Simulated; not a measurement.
# CH$_{4}$ClFOSi (SMILES CO[SiH](F)Cl): what the fields show

The calculation's input:

```
crystal:
  periodic: [false, false, false]
  atoms:
    - {symbol: C, position_ang: [-1.382297, -0.152840, 0.047777]}
    - {symbol: O, position_ang: [-0.141885, -0.627268, -0.440627]}
    - {symbol: Si, position_ang: [1.329816, -0.058956, -0.123469]}
    - {symbol: F, position_ang: [1.718596, -0.298904, 1.397189]}
    - {symbol: Cl, position_ang: [1.415189, 1.958248, -0.418701]}
    - {symbol: H, position_ang: [-2.173536, -0.683667, -0.481295]}
    - {symbol: H, position_ang: [-1.477472, -0.347517, 1.119075]}
    - {symbol: H, position_ang: [-1.490270, 0.920030, -0.133337]}
    - {symbol: H, position_ang: [2.290259, -0.755424, -0.983711]}
basis:
  gaussian: {orbitals: def2-TZVPP}
hamiltonian: {xc: pbe0, dispersion: d4}
output: {orbitals: {seedname: orbitals}}
```

Command:

```sh
dft run in.yaml --threads 4 --pin off --events-out ev --progress --plain --max-ram 10444MiB
```

Geometry: PBE0-D4/def2-TZVP.

Computed with an electronic-structure code, RKS PBE0-D4/def2-TZVPP.

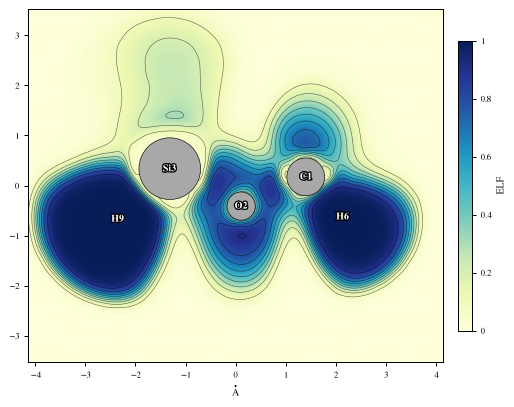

Figure 1. Electron localisation function on the plane of atoms C1, O2 and Si3. Grey discs cover the atomic cores.

Question: Read the bonding off the picture.

Answer: Atoms in the plane: C, O, Si and H.
C–O (1.42 Å): the ELF peaks at about 0.85 between the atoms, as expected for a polar covalent bond.
Si–O (1.61 Å): the ELF peaks at about 0.90 between the atoms (a short, strongly polar bond).
C–H (1.09 Å): the ELF climbs to about 1 towards the hydrogen, as it does in any bond to H; an ordinary covalent bond to hydrogen.
Si–H (1.47 Å): the ELF climbs to about 1 towards the hydrogen.
The ELF also peaks beside O2, away from the bonds: lone-pair regions.

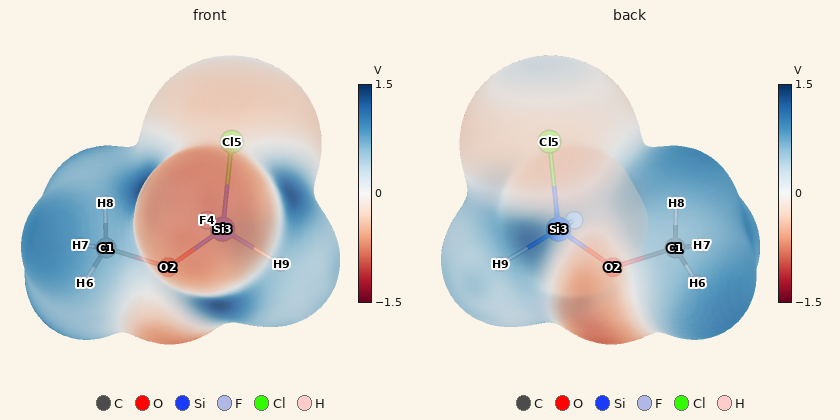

Figure 2. The electrostatic potential painted on the density surface at 0.002 e/bohr³, seen from the front and from behind; the colour scale runs from red (negative) to blue (positive).

Question: Which sites attract a positive test charge, and which a negative one?

Answer: A positive charge is drawn to the negative regions and a negative charge to the positive ones. The most negative region (about −0.8 V, or −18 kcal/mol for a unit charge) lies over O2 and F4, the most positive (about +1.3 V, or +30 kcal/mol for a unit charge) over Si3.

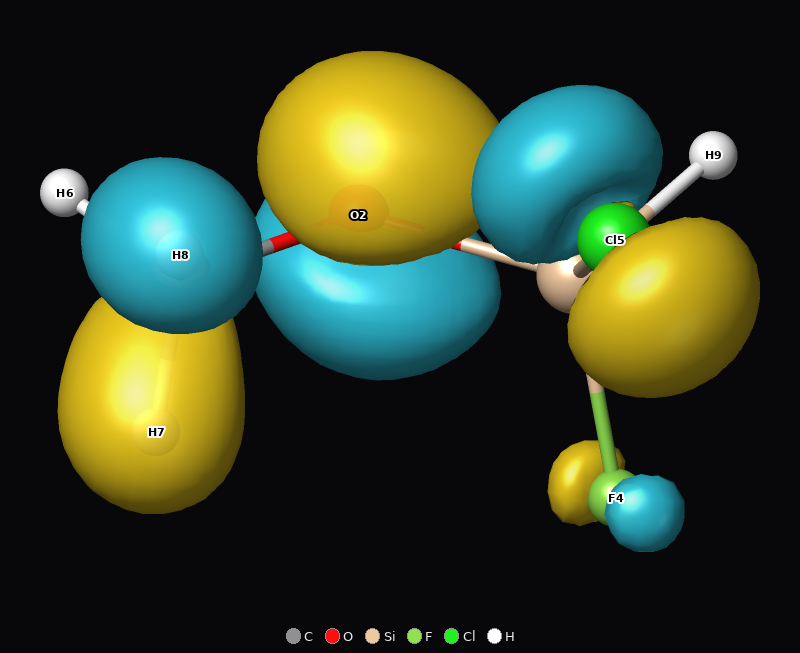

Figure 3. The HOMO at ±0.15 Å⁻³ᐟ² (yellow and cyan are the two phases), seen from one side.

Question: Where does this orbital lie, and at what energy?

Answer: It lies mainly on O2 (about 50 %), Cl5 (about 20 %), C1 (about 10 %), H7 (about 5 %) and H8 (about 5 %). Its energy is −9.04 eV.

Cost: the PBE0-D4/def2-TZVPP single point behind this (9 atoms in its input) needed 1.3 s on 4 threads of Intel Xeon 6975P-C. The host was shared, and the program was a development build.
